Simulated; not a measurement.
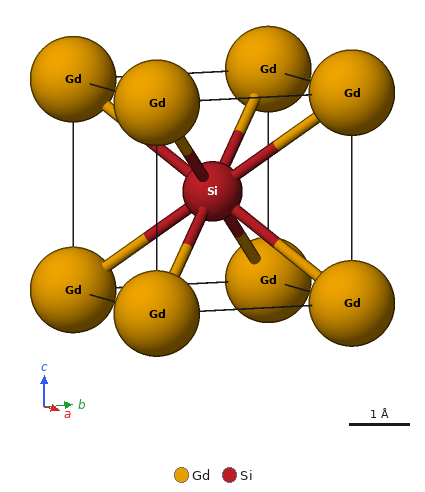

*The structure as given in the input (ball-and-stick view of the cell of the calculation, seen slightly off an axis). An atom can appear more than once, as a periodic image.*

# Run report: GdSi, single-point calculation

System: GdSi (Pm-3m, 2 atoms in the cell).
Method: DFT PBE+U, scalar-relativistic, plane waves, PAW, Ueff = 6 eV on Gd f, spin-polarised.

The structure was built on a prototype by a generator; it need not be a known phase. It belongs to a series of runs on one base structure; here: from atoms, symmetry kept, no search for lower states. Figures and captions count atoms from 1; the log counts them from 0 in places.

## Input file
```yaml
crystal:
  lattice:
    - [3.5693646405, 0.0, 0.0]
    - [0.0, 3.5693646405, 0.0]
    - [0.0, 0.0, 3.5693646405]
  atoms:
    - { symbol: Gd, position: [0.0, 0.0, 0.0], spin: 7.89 }
    - { symbol: Si, position: [0.5, 0.5, 0.5] }
basis:
  ecutwfc: 420
  ecutrho_ratio: 4
kpoints:
  mp_grid: { grid: [6, 6, 6] }
hamiltonian:
  xc: pbe
  hubbard: { sites: [{ species: Gd, l: f, u_eff: 6.0 }] }
scf:
  occupations: { method: gaussian, width: 0.05 }
  lower_state_search: "off"
output:
  forces: true
  stress: true
  eigenvalues: true
  populations: true
  hubbard: { sites: [{ species: Gd, l: f }] }
magnetization:
  spin_polarized: true
```

Hardware: 2 threads of Arm Neoverse V2, 24 GiB of memory available, shared host.

Launch command:
```bash
dft run input.yaml --threads 2 --pin off --max-ram 2662MiB --backend cpu --events-out ev --progress --plain --runs-dir out
```

## The program's output
```
Gd: projections on atomic orbitals take those of the free atom [Kr 4d10] 4f7 5s2 5p6 5d1 6s2, of charge +0.00 (hamiltonian.pseudopotentials.projection_atoms); the dataset's partial waves leave at most 2.5e-4 of an orbital's norm unspanned inside its sphere
Si: projections on atomic orbitals take those of the free atom [Ne] 3s2 3p2, of charge +0.00 (hamiltonian.pseudopotentials.projection_atoms); the dataset's partial waves leave at most 6.1e-8 of an orbital's norm unspanned inside its sphere
Engine: dft, aarch64-unknown-linux-gnu
Pseudopotentials: kind: paw
Pseudopotential: Gd, paw, valence charge 18, recommended cutoff 420 eV (normal), Gd.paw
Pseudopotential: Si, paw, valence charge 4, recommended cutoff 420 eV (normal), Si.paw
Functional definition: PBE
  parameter kappa = 0.804
  parameter beta = 0.06672455060314922
  exchange = pbe_x(kappa = kappa, mu = beta*pi^2/3)
  correlation = pbe_c(beta = beta)
Crystal: 2 atoms, lattice volume = 45.475 Å³
Basis set: ecut = 420 eV, 895 PW (Γ), exchange–correlation on 48×48×48 points (8 copies of the dense FFT grid, shifted against one another)
Bands: 19, of which v1, the nominal top of the filled ones, is band 11 counted from 1 (10 counted from 0)
Symmetry: 48 space group operations
Space group: Pm-3m (ITA 221), of the structure as read, at distance tolerance 3.6e-5 Å
Magnetic group: BNS 221.92 (UNI 1594), of the structure as read, at distance tolerance 3.6e-5 Å
k-points: 20 of 216
Non-local potential: Gd, projectors of the file, l = 0: 3, l = 1: 2, l = 2: 2, l = 3: 3
Non-local potential: Si, projectors of the file, l = 0: 2, l = 1: 2, l = 2: 2
PAW form: soft (Blöchl's): semilocal exchange-correlation on the pseudo side does not see the compensation charge
PAW one-centre angular grid: Gd, 590 points (default); XC on 64 Gauss nodes
PAW one-centre angular grid: Si, 110 points (default); XC on 64 Gauss nodes
Initial density: superposition of atomic densities (chi_scale 0.1, normalization cell)
Starting moments: Σ|m| = 7.89 μB on 1 of 2 sites
Initial wavefunctions: pseudopotential atomic-orbital guess
Functional: x = pbe(κ = 0.804, μ = 0.2195149727645171), c = pbe(β = 0.06672455060314922)
SCF iter   1: F=—  HF=-9966.391441 eV  |F-HF|=—  |Δ(HF+E_count)|=         —  Δρ=2.32e-1 (↑1.79e-1 ↓2.32e-1)  dr2=1.89e0  dr2_m=1.75e1  M=7.782 μB ∫|m|=7.782 μB  β_m=1.00  ethr=3.10e-3  ⟨swp⟩=5.8  Hψ=3890  notcnv=0
preconditioner: auto → none  [metal: Δε(μ)=0.023 eV  Ē_g=13.010 eV  σ=0.050 eV  W_gap=0.25  n_scr=6 (ndim 8)  ℏωp=24.6 eV  f_vac=0.000  D(μ)=2.44/eV (n_scr^D=26)  sad-step TF]
SCF iter   2: F=—  HF=-9963.314073 eV  |F-HF|=—  |Δ(HF+E_count)|=    3.08e0  Δρ=3.52e-2 (↑1.27e-2 ↓3.52e-2)  dr2=8.25e-1  dr2_m=1.48e-1  M=7.306 μB ∫|m|=7.382 μB  β_m=0.30  ethr=3.10e-3  ⟨swp⟩=2.5  Hψ=1951  notcnv=0  defer=35
SCF iter   3: F=—  HF=-9966.289838 eV  |F-HF|=—  |Δ(HF+E_count)|=    2.98e0  Δρ=1.73e-2 (↑1.61e-2 ↓1.73e-2)  dr2=2.16e-2  dr2_m=1.10e-1  M=7.394 μB ∫|m|=7.454 μB  β_m=0.30  ethr=3.10e-3  ⟨swp⟩=2.9  Hψ=1687  notcnv=0  defer=36
SCF iter   4: F=—  HF=-9967.557118 eV  |F-HF|=—  |Δ(HF+E_count)|=    1.27e0  Δρ=1.08e-2 (↑9.92e-3 ↓1.08e-2)  dr2=9.50e-3  dr2_m=4.30e-2  M=7.356 μB ∫|m|=7.427 μB  β_m=0.30  ethr=9.82e-5  ⟨swp⟩=2.9  Hψ=1860  notcnv=0  defer=35
SCF iter   5: F=—  HF=-9968.155247 eV  |F-HF|=—  |Δ(HF+E_count)|=   5.98e-1  Δρ=6.87e-3 (↑6.87e-3 ↓6.66e-3)  dr2=1.79e-4  dr2_m=1.90e-2  M=7.351 μB ∫|m|=7.420 μB  β_m=0.30  ethr=4.32e-5  ⟨swp⟩=2.9  Hψ=1656  notcnv=0  defer=35
SCF iter   6: F=—  HF=-9968.442024 eV  |F-HF|=—  |Δ(HF+E_count)|=   2.87e-1  Δρ=5.66e-3 (↑5.66e-3 ↓3.77e-3)  dr2=1.23e-3  dr2_m=9.20e-3  M=7.344 μB ∫|m|=7.412 μB  β_m=0.30  ethr=8.14e-7  ⟨swp⟩=3.2  Hψ=1723  notcnv=0  defer=35
Mixer restart at iter 6: flushing history
spin-set hold released at iteration 6 (site moments contracting): the magnetisation degrees of freedom join the quasi-Newton model from the next iteration; the mixer history was flushed
SCF iter   7: F=—  HF=-9968.583520 eV  |F-HF|=—  |Δ(HF+E_count)|=   1.41e-1  Δρ=3.74e-3 (↑3.74e-3 ↓2.40e-3)  dr2=4.93e-4  dr2_m=3.89e-3  M=7.331 μB ∫|m|=7.402 μB  β_m=0.65  ethr=8.14e-7  ⟨swp⟩=2.5  Hψ=1572  notcnv=0  defer=35
SCF iter   8: F=—  HF=-9968.724042 eV  |F-HF|=—  |Δ(HF+E_count)|=   1.41e-1  Δρ=6.39e-4 (↑6.00e-4 ↓6.39e-4)  dr2=7.43e-4  dr2_m=9.67e-5  M=7.299 μB ∫|m|=7.381 μB  β_m=0.61  ethr=8.14e-7  ⟨swp⟩=3.1  Hψ=1900  notcnv=0  defer=35
SCF iter   9: F=—  HF=-9968.724044 eV  |F-HF|=—  |Δ(HF+E_count)|=   2.25e-6  Δρ=6.09e-4 (↑6.09e-4 ↓3.79e-4)  dr2=4.28e-4  dr2_m=6.68e-5  M=7.283 μB ∫|m|=7.369 μB  β_m=0.52  ethr=8.14e-7  ⟨swp⟩=2.5  Hψ=1416  notcnv=0  defer=35
SCF iter  10: F=—  HF=-9968.723954 eV  |F-HF|=—  |Δ(HF+E_count)|=   9.06e-5  Δρ=2.20e-4 (↑2.03e-4 ↓2.20e-4)  dr2=1.37e-6  dr2_m=1.83e-5  M=7.286 μB ∫|m|=7.372 μB  β_m=0.76  ethr=8.14e-7  ⟨swp⟩=2.4  Hψ=1223  notcnv=0  defer=35
SCF iter  11: F=—  HF=-9968.723996 eV  |F-HF|=—  |Δ(HF+E_count)|=   4.23e-5  Δρ=6.91e-5 (↑6.91e-5 ↓4.69e-5)  dr2=2.21e-6  dr2_m=8.62e-7  M=7.280 μB ∫|m|=7.369 μB  β_m=0.66  ethr=6.24e-9  ⟨swp⟩=2.6  Hψ=1370  notcnv=0  defer=35
SCF iter  12: F=—  HF=-9968.723996 eV  |F-HF|=—  |Δ(HF+E_count)|=   1.25e-7  Δρ=3.14e-5 (↑3.14e-5 ↓2.93e-5)  dr2=2.38e-7  dr2_m=3.49e-7  M=7.279 μB ∫|m|=7.368 μB  β_m=0.83  ethr=6.24e-9  ⟨swp⟩=2.0  Hψ=1167  notcnv=0  defer=35
SCF iter  13: F=-9968.723997 eV  HF=-9968.723997 eV  |F-HF|=8.16e-9  |Δ(HF+E_count)|=   1.25e-6  Δρ=4.25e-6 (↑4.25e-6 ↓3.36e-6)  dr2=4.28e-9  dr2_m=5.34e-9  M=7.278 μB ∫|m|=7.368 μB  ethr=4.55e-10  ⟨swp⟩=10.0  Hψ=4084  notcnv=0
SCF 1 converged in 13 iterations: F = -9968.723997 eV  dr2 = 4.28e-9
  greatest PAW one-centre occupation: 0.999 electrons in one spin orbital (limit 2), on the Gd atom at site 0 (counted from 0), in its partial waves of l = 0
```

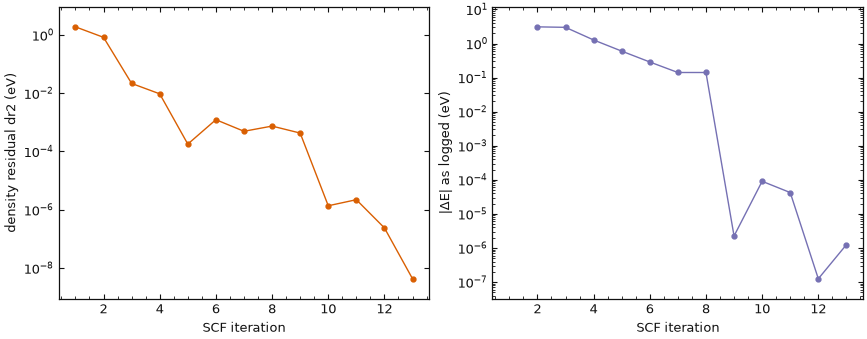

*Convergence of the self-consistent field: density residual dr2 and size of the energy change against the SCF iteration.*

The residual comes down, with one marked jump up, by a factor of about 7, at step 6.

```
SCF converged after 13 iterations
Magnetization: 7.2783 μB (14.6391 up, 7.3609 down)
Absolute magnetization: 7.3675 μB (∫|ρ↑−ρ↓|, with the PAW one-centre terms)
Spin contamination: 0.0186 ħ² per cell (⟨S²⟩ above its minimum at these occupations)
Per-site moments (μB) at R_I (Å): [(7.150392398196407, 1.2751036872927006), (-0.03329625492318011, 1.2751036872927006)]
Free energy (F): -9968.723997 eV
Harris-Foulkes:  -9968.723997 eV  (|F-HF|=8.16e-9)
Internal energy: -9968.721755 eV  (E = F + TS)
E sigma→0 (E₀):  -9968.722876 eV
Entropy (-TS):   -0.002242 eV (-1.121 meV/atom)
Fermi energy:    12.263687 eV
--- Per-component energies (eV) ---
  E_band       = -29.774177
  E_kinetic    = 444.870893
  E_local      = -2231.989411  (includes V_loc(G=0)·N_el)
  E_nonlocal   = 310.418999
  E_hartree    = 936.163747
  E_xc         = -289.973899
  E_vxc        = -301.605037  (∫ρ·V_xc dr)
  E_hubbard    = 0.090199  (on-site DFT+U / exact-exchange correction)
  E_vhub       = -20.879433  (the Hubbard potential's part of the band-sum identity)
  E_paw        = -6959.494363  (= ΣΔE_a)
  E_vpaw       = -102.918952  (= ΣTr[D̂ρ^β])
  E_aug_tail   = 0.000007  (compensation charges beyond the density's cutoff)
  E_ewald      = -2178.807927
  E_smearing   = -0.002242  (= −TS)
  E_closure    = -0.000000  (closes the sum)
  Σ components = -9968.723997   (vs F -9968.723997, Δ=0.00e0)
--- Forces (eV/Å), atoms counted from 1 ---
  atom   1  Gd     0.00000000     0.00000000     0.00000000
  atom   2  Si     0.00000000    -0.00000000     0.00000000
  max |Σ_I F_I| component: 1.10e-30 eV/Å
--- Stress (GPa, compression-positive) ---
       -0.026599       0.000000       0.000000
        0.000000      -0.026599       0.000000
        0.000000       0.000000      -0.026599
  P = ⅓ Tr σ = -0.0266 GPa (-0.266 kbar)
--- Band table (eV; the first three rows and the last of 40) ---
  k-point 0 ↑: bands = ["-33.1917", "-10.3959", "-10.3959", "-10.3959", "2.8071", "4.1097", "4.1097", "4.1097", "4.1303", "4.1303", "4.1303", "4.1663", "10.9545", "10.9545", "13.8714", "13.8714", "13.8714", "15.9236", "15.9236"]
  k-point 1 ↑: bands = ["-33.1856", "-10.5135", "-10.3852", "-10.3852", "3.1774", "4.0992", "4.1153", "4.1153", "4.1171", "4.1401", "4.1401", "4.1615", "10.3892", "11.1676", "13.1493", "13.1493", "13.7341", "16.0514", "16.7501"]
  k-point 2 ↑: bands = ["-33.1735", "-10.7395", "-10.3636", "-10.3636", "3.9083", "4.0782", "4.1198", "4.1198", "4.1519", "4.1670", "4.1670", "4.3439", "8.5719", "11.6800", "12.2424", "12.2424", "15.3803", "16.3324", "18.1922"]
  k-point 19 ↓: bands = ["-29.9648", "-8.4271", "-8.4271", "-8.4271", "7.0245", "8.7211", "8.7211", "8.7211", "15.3345", "15.3345", "15.3345", "15.4823", "15.4823", "15.4823", "15.5431", "17.0269", "17.0269", "17.0269", "19.5379"]
Occupation matrices written to [file]
--- Löwdin populations: 2 sites ---
  site symbol       q [e]    m [muB]
     0     Gd     17.7258     7.3490
     1     Si      4.2235    -0.0692
  spilling = 0.002305 (of n_electrons = 22.000000)
--- Occupation matrices: 1 shell (run DFT+U table (all-electron-ortho-atomic); ε = 1.60e-4) ---
  Gd0 f_4F: site group Oh (m-3m)
  Gd0 f_4F up     Tr n = 6.9949  λ = 0.999 0.999 0.999 0.999 1.000 1.000 1.000  [xyz 1.00 (A2u 1.00) A2u(1.00) | 3× z3 0.33 (T1u 1.00) T1u(1.00) | 3× z(x2-y2) 0.33 (T2u 1.00) T2u(1.00)]
  Gd0 f_4F dn     Tr n = 0.0251  λ = 0.002 0.002 0.002 0.004 0.004 0.004 0.008  [3× z3 0.33 (T1u 1.00) T1u(1.00) | 3× z(x2-y2) 0.33 (T2u 1.00) T2u(1.00) | xyz 1.00 (A2u 1.00) A2u(1.00)]
  Tr n, λ and their labels are of the run-group-symmetrised matrices; stabiliser: 48 of 96 elements of G0×{1,Θ} (closed), max defect 4.4e-15 at τ = 3.4e-5
```

## File populations.tsv
```
# site	symbol	l	j	q_up	q_dn
# orbitals = lowdin
# n_electrons = 22.000000
# spilling = 0.002305
# projection_atom_Gd: [Kr 4d10] 4f7 5s2 5p6 5d1 6s2
# projection_atom_Si: [Ne] 3s2 3p2
0	Gd	0_5S	-	0.979179	0.982390
0	Gd	0_6S	-	0.254771	0.221200
0	Gd	1_5P	-	2.986357	2.978744
0	Gd	2_5D	-	1.320434	0.976692
0	Gd	3_4F	-	6.996661	0.029368
1	Si	0_3S	-	0.684688	0.702211
1	Si	1_3P	-	1.392444	1.444142
```

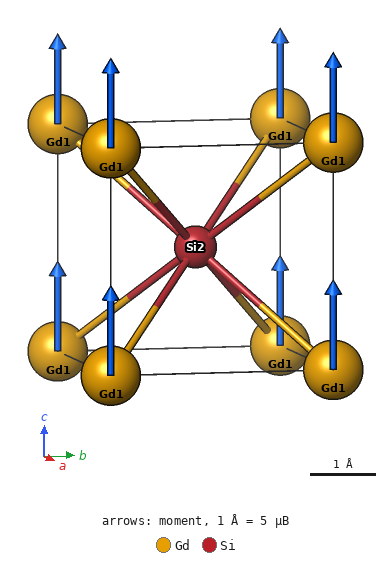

*Magnetic moments of the sites as blue arrows (ball-and-stick view of the cell of the calculation, seen slightly off an axis; atoms are numbered from 1 in the order of the input); small moments hardly show. The run is collinear, so the axis drawn is arbitrary.*

Site moments: Gd1 (7.15 μB). They are counted near the atoms and needn't add up to the moment of the cell.

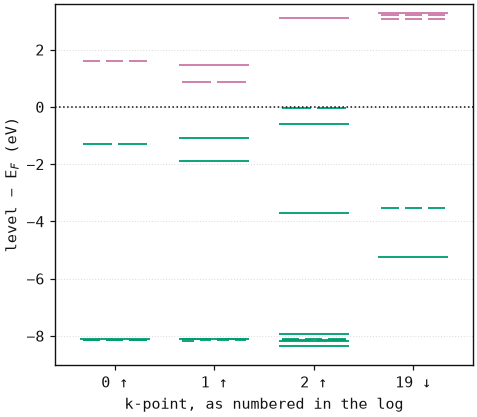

*Kohn–Sham levels near the Fermi level (dotted) at the few k-points that the log prints; levels within 0.02 eV of each other stand side by side.*

The system is metallic on the full mesh.

## Key numbers

```json
{"quantity": "outcome", "value": "converged"}
{"quantity": "space group (tolerance 0.01 Å)", "value": "Pm-3m (221)"}
{"quantity": "electrons treated", "value": "22"}
{"quantity": "free energy", "value": "−9968.7240 eV"}
{"quantity": "Fermi energy", "value": "12.264 eV"}
{"quantity": "gap on the k-point mesh", "value": "none (metallic)"}
{"quantity": "net moment of the cell", "value": "7.28 μB"}
{"quantity": "integrated absolute moment", "value": "7.37 μB"}
{"quantity": "pressure", "value": "−0.03 GPa"}
{"quantity": "largest force (length of the vector)", "value": "under 0.001 eV/Å"}
{"quantity": "wall time", "value": "2.1 s (CPU time 3.8 s)"}
{"quantity": "peak memory", "value": "0.33 GiB"}
```

## Notes

DFT+U on an f shell has many self-consistent states, and spin–orbit coupling is left out here.
